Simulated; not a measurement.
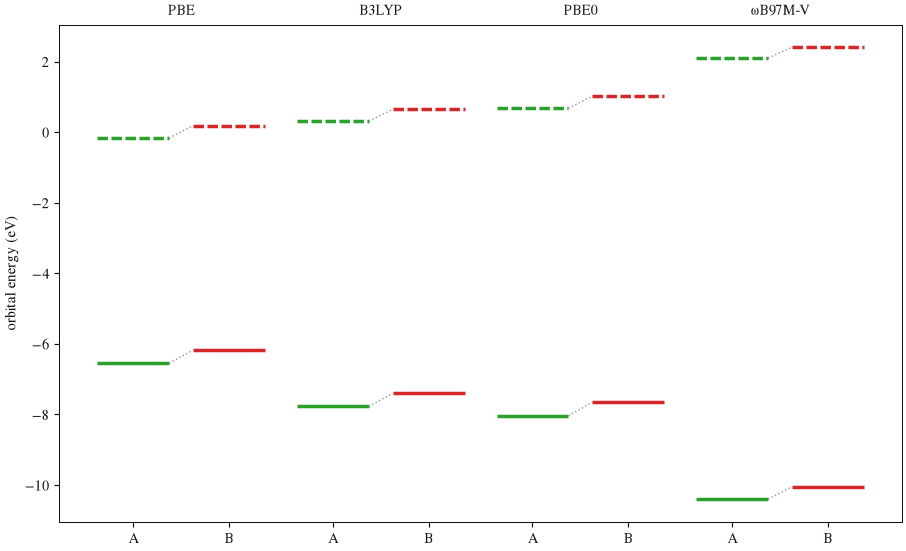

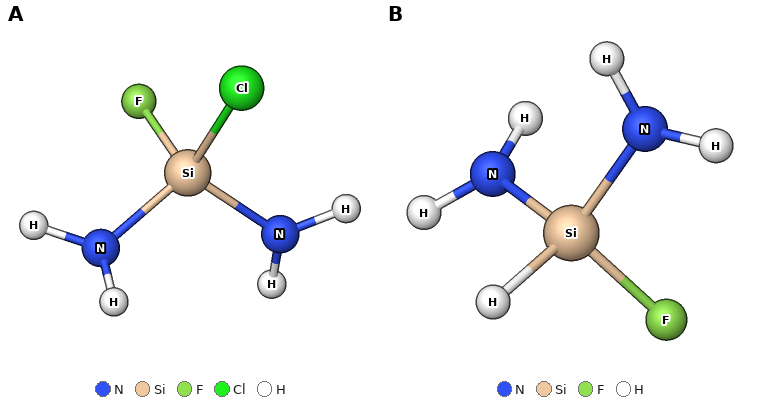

One change: A, SiN₂H₄ClF (SMILES N[Si](N)(F)Cl), becomes B, SiN₂H₅F (SMILES N[SiH](N)F). Cl on Si is replaced by H. HOMO (solid) and LUMO (dashed) computed in def2-TZVPP at PBE0-D4/def2-TZVP geometries, both minima by their frequencies, gas phase. Empty levels above zero depend strongly on the basis.

Q: What does the change do to HOMO and LUMO?

A: PBE: the HOMO rises by 0.37 eV, the LUMO rises by 0.35 eV, and the separation goes from 6.38 to 6.36 eV. B3LYP: the HOMO rises by 0.37 eV, the LUMO rises by 0.33 eV, and the separation goes from 8.08 to 8.05 eV. PBE0: the HOMO rises by 0.39 eV, the LUMO rises by 0.34 eV, and the separation goes from 8.72 to 8.67 eV. ωB97M-V: the HOMO rises by 0.36 eV, the LUMO rises by 0.31 eV, and the separation goes from 12.50 to 12.45 eV.

Q: Do the functionals agree on the effect?

A: They agree on the direction for both levels; the HOMO shift lies between 0.36 and 0.39 eV and the LUMO shift between 0.31 and 0.35 eV, while the separations themselves differ by up to 6.1 eV between functionals.
